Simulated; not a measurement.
CH3FInSi (SMILES F[SiH+][CH2][In]) (charge +1)

The calculation's input:

```
crystal:
  periodic: [false, false, false]
  atoms:
    - {symbol: C, position_ang: [-0.191598, 0.130236, -2.423835]}
    - {symbol: F, position_ang: [-0.372910, -2.529807, -3.608016]}
    - {symbol: In, position_ang: [-0.485900, 0.048487, 0.190038]}
    - {symbol: Si, position_ang: [-1.007390, -1.063550, -3.399485]}
    - {symbol: H, position_ang: [-2.405561, -1.013872, -3.898656]}
    - {symbol: H, position_ang: [0.910931, 0.055370, -2.348238]}
    - {symbol: H, position_ang: [-0.570929, 1.164419, -2.546693]}
basis:
  gaussian:
    orbitals: def2-TZVPD
total_charge: 1
hamiltonian:
  xc: pbe0
output:
  forces: true
  orbitals: {seedname: orbitals}
```

Run with:

```sh
dft run input.yaml --threads 1 --pin off --max-ram 2610MiB --events-out events.jsonl --progress --plain --runs-dir runs
```

Geometry: PBE-D3(BJ)/def2-SVP; core potentials replace the inner electrons of In.

Level of theory: isolated molecule in a Gaussian basis; Kohn-Sham density functional theory, functional PBE0.

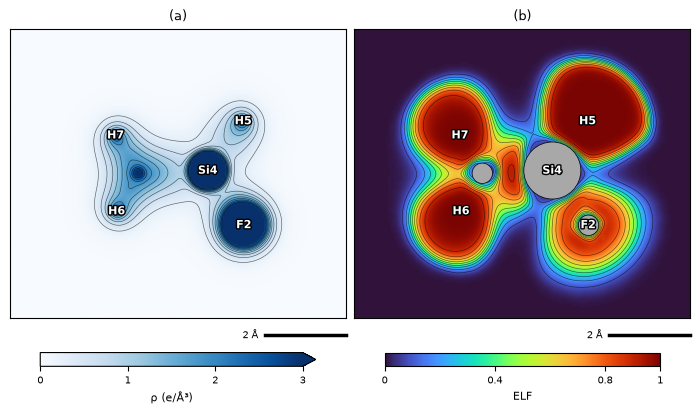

Figure 1. (a) electron density; (b) ELF on the plane of atoms F2, Si4 and H5. Grey discs cover the atomic cores in the ELF map.

### What does the map show?

- The plane passes through F, Si and H nuclei.
- Si–F (1.61 Å): the density is about 1.1 e/Å³ at the midpoint; the ELF peaks at about 0.85 in the valence shell of F, 0.6 Å from its nucleus, and is about 0.50 at the midpoint.
- Si–H (1.49 Å): the density is about 0.86 e/Å³ at the midpoint; the ELF climbs to about 1 towards the hydrogen, as it does in any bond to H.
- The ELF also peaks beside F2, away from the bonds: lone-pair regions.

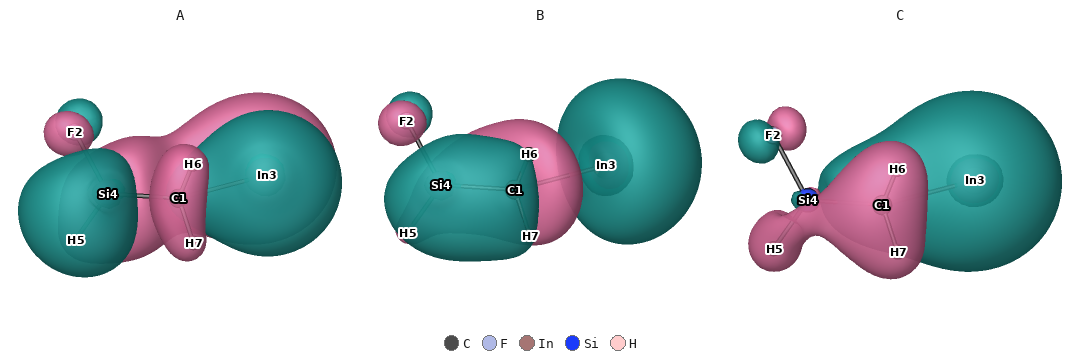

Figure 2. Three frontier orbitals at ±0.06 Å⁻³ᐟ² (teal and pink are the two phases), in no order.

### Order the three orbitals by energy and name them.

C is the HOMO−1 (−14.62 eV). By Hirshfeld shares it lies mainly on In3 (about 65 %), C1 (about 20 %) and Si4 (about 5 %). B is the HOMO (−11.57 eV). It lies mainly on In3 (about 35 %), C1 (about 35 %) and Si4 (about 20 %). A is the LUMO (−6.66 eV). It lies mainly on In3 (about 45 %), Si4 (about 35 %) and C1 (about 10 %).

### What is the HOMO–LUMO gap?

4.91 eV between the orbital energies.

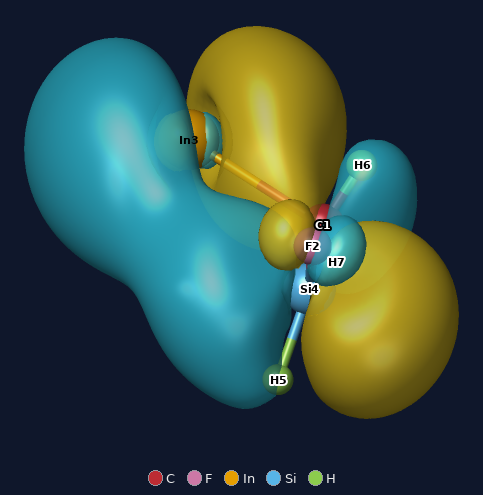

Figure 3. One frontier orbital at ±0.06 Å⁻³ᐟ² (yellow and cyan are the two phases), seen at an oblique angle.

### Which orbital is it: HOMO or LUMO?

The LUMO, at −6.66 eV. By Hirshfeld shares it lies mainly on In3 (about 45 %), Si4 (about 35 %) and C1 (about 10 %).

Timing: the run behind this (7 atoms in its input) took 7.2 s of wall time on one thread of Intel Xeon 6975P-C (Granite Rapids). The host was shared, so the time is rough. The program was a development build.
